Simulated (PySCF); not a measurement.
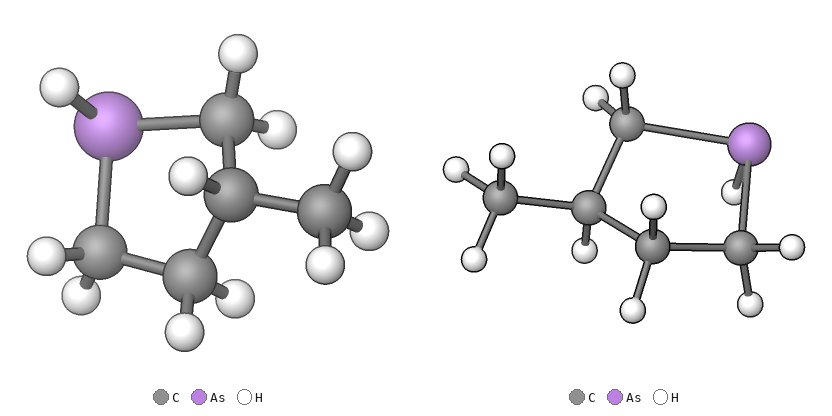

The same structure drawn twice, from different directions.

Question: What is the molecular formula?

Answer: C₅H₁₁As, 17 atoms: 5 carbon, 11 hydrogen and 1 arsenic.

Question: What is its SMILES?

Answer: C[C@@H]1CC[AsH]C1

Question: Count the bonded pairs by element.

Answer: 10 C–H, 4 C–C, 2 C–As, 1 As–H.

Question: Describe its rings.

Answer: Independent rings (smallest set): 1 of 5 members.

The parts below concern this one geometry. Atoms keep their numbers from picture to picture. Computed geometry: PBE0-D3(BJ)/def2-SVP optimisation. No frequency run is at hand to confirm it as a minimum.

Geometry

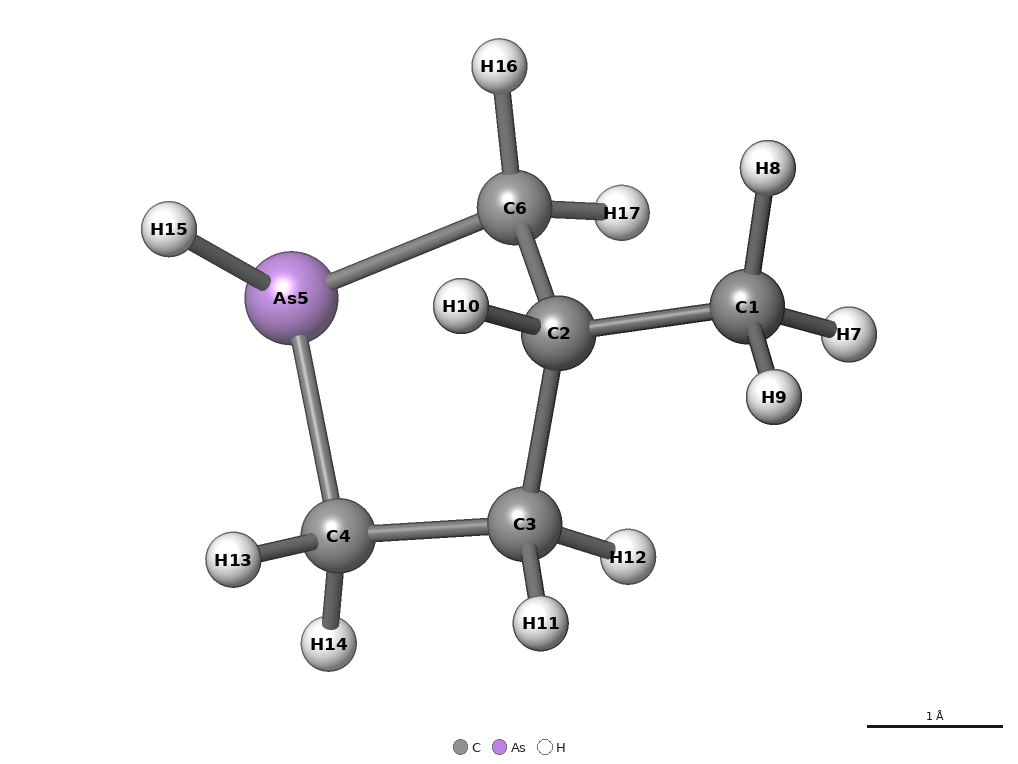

The atoms are numbered. No frequency run is at hand to confirm it as a minimum.

Give the bond lengths. Leave out bonds to hydrogen.

| bond | length (Å) | order |
| --- | --- | --- |
| C1–C2 | 1.522 | single |
| C2–C3 | 1.530 | single |
| C2–C6 | 1.528 | single |
| C3–C4 | 1.528 | single |
| C4–As5 | 2.002 | single |
| As5–C6 | 1.983 | single |

NMR shielding

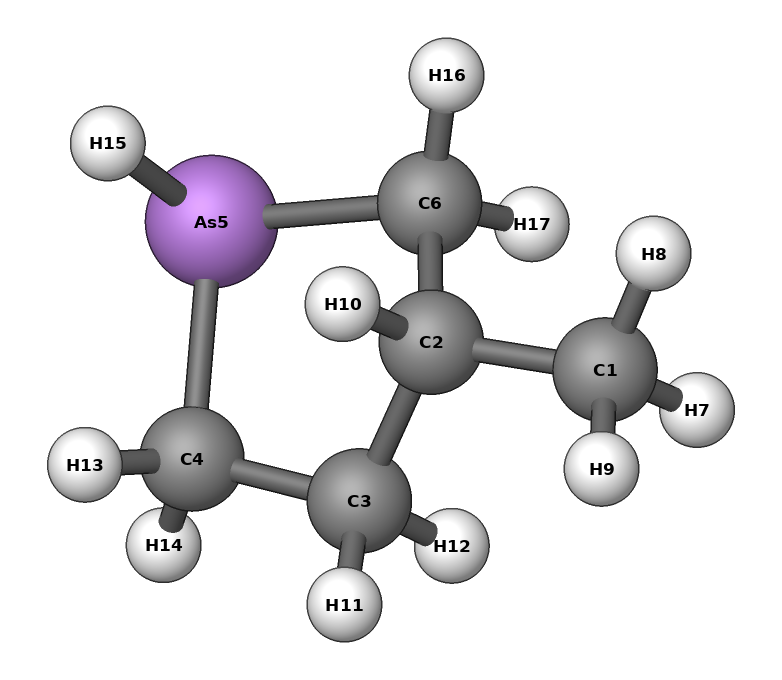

No frequency run is at hand to confirm it as a minimum. Properties computed with GIAO PBE0/pcSseg-1 NMR shielding, non-relativistic, gas phase (PySCF 2.14.0). Principal shieldings σ11 ≤ σ22 ≤ σ33, span Ω = σ33 − σ11, skew κ = 3(σiso − σ22)/Ω.

Give the shielding tensors of the C atoms.

| atom | σ11 | σ22 | σ33 | σiso | Ω | κ |
| --- | --- | --- | --- | --- | --- | --- |
| C1 | 146.3 | 154.7 | 186.7 | 162.6 | 40.3 | 0.58 |
| C2 | 116.0 | 143.5 | 160.6 | 140.0 | 44.6 | −0.23 |
| C3 | 111.6 | 148.7 | 169.7 | 143.4 | 58.0 | −0.28 |
| C4 | 131.1 | 172.2 | 190.8 | 164.7 | 59.7 | −0.38 |
| C6 | 123.8 | 149.6 | 180.9 | 151.4 | 57.1 | 0.10 |

Shieldings and span in ppm.

Dipole moment

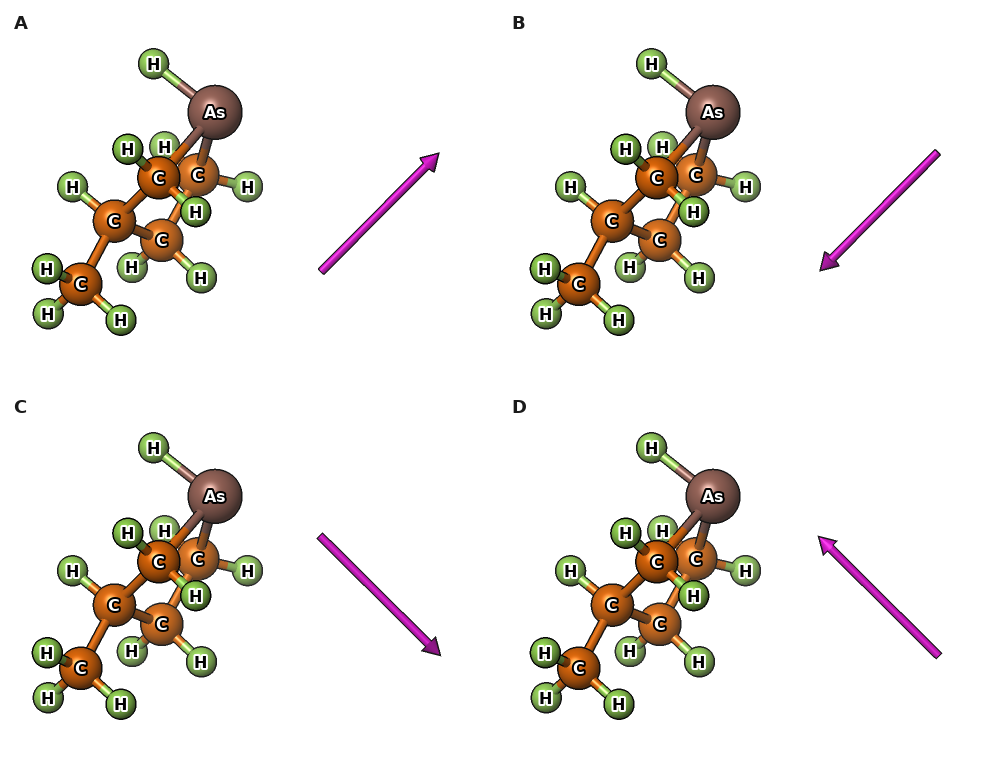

The same molecule four times, each with an arrow. No frequency run is at hand to confirm it as a minimum. Method: PBE0/pcSseg-1, gas phase (PySCF 2.14.0).

Question: Which arrow points along the dipole moment, from the negative to the positive end?

Answer: B. The dipole moment is 1.36 D.

Polarisability

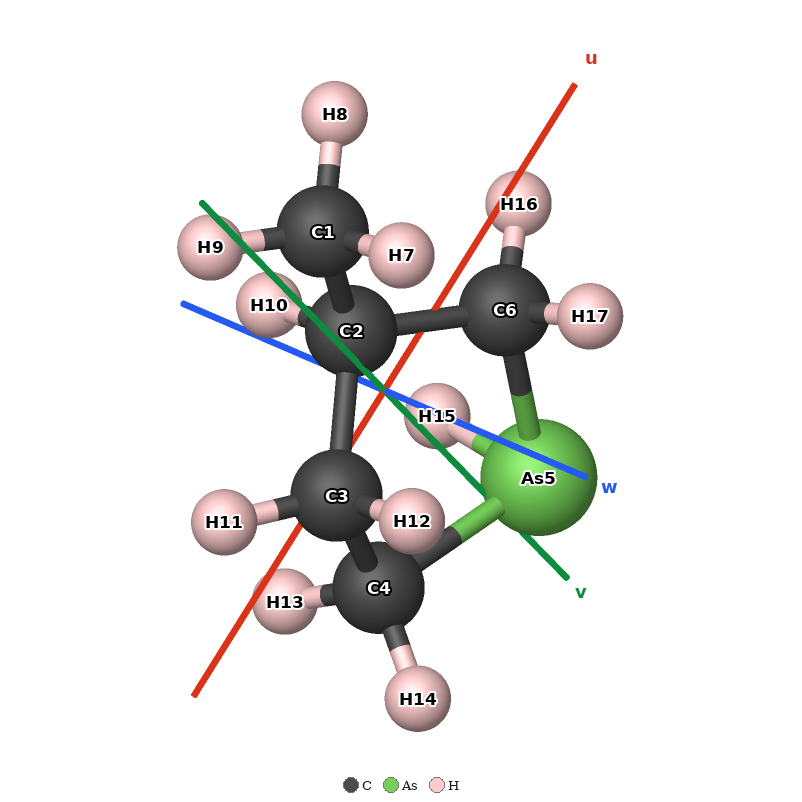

The lines u, v and w are the principal axes of the static dipole polarisability. No frequency run is at hand to confirm it as a minimum. Method: PBE0/def2-SVPD (PySCF 2.14.0).

Question: Along which axis is the molecule most polarisable, and along which least?

Answer: Most along v (close to the long direction C1···As5), least along w.

Question: Give the three principal values.

Answer: u 89.7, v 104.2, w 77.1 bohr³; mean 90.3, anisotropy 23.5 bohr³.

Wall times with 17 atoms in the input: PBE0/pcSseg-1 NMR shielding, 22 s; PBE0-D3(BJ)/def2-SVP geometry optimisation, 40 s; TDDFT PBE0/def2-SVPD, 63 s. They ran on one thread (processor not recorded). Each time covers all that its run computed.
